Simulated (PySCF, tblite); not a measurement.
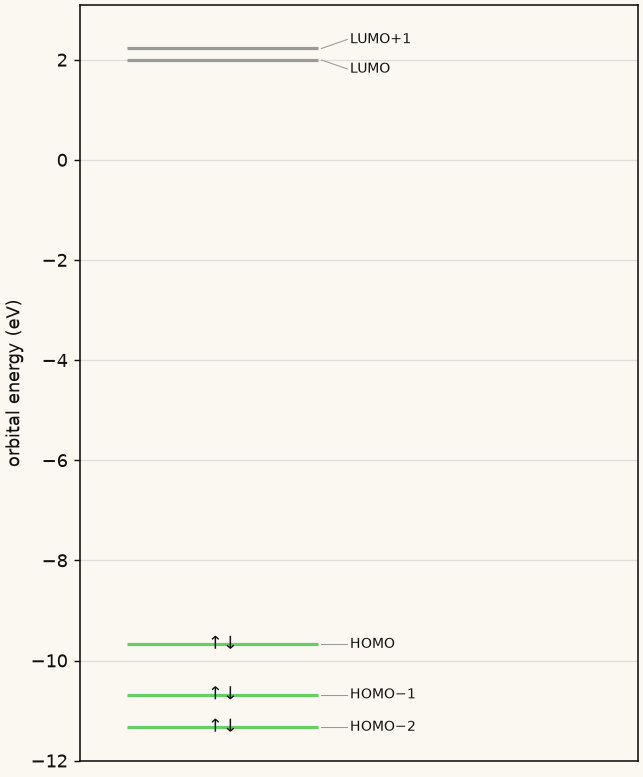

Kohn-Sham orbital energies near the frontier, ωB97X-D/def2-SVPD, PySCF, at a GFN2-xTB geometry (a minimum by its frequencies), isolated molecule; empty levels in grey, levels within 0.03 eV side by side.

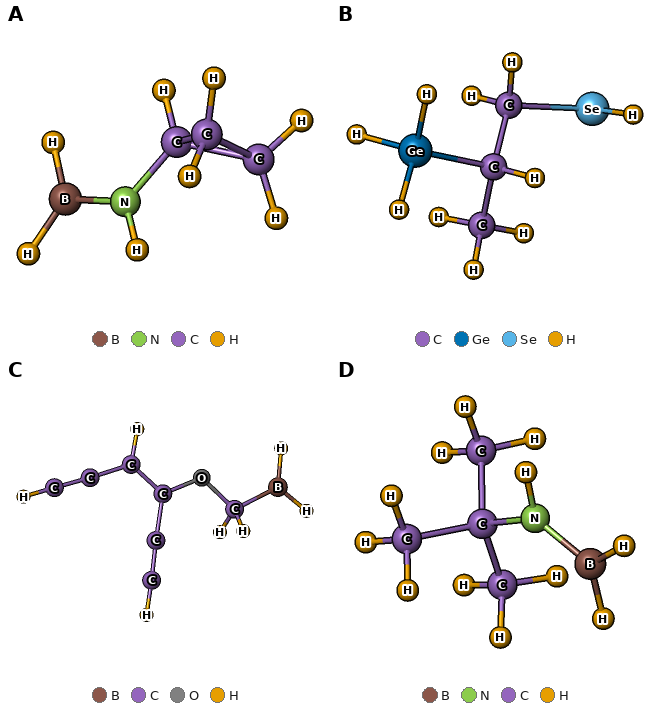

Which molecule has this level scheme? Choose among the lettered structures.

Answer. Structure D, C₄H₁₂BN, SMILES BNC(C)(C)C. HOMO −9.67 eV, LUMO 2.00 eV, separation 11.67 eV.

Note: the tight-binding geometry is rougher than a DFT one and adds to the error; empty levels above zero depend strongly on the basis.
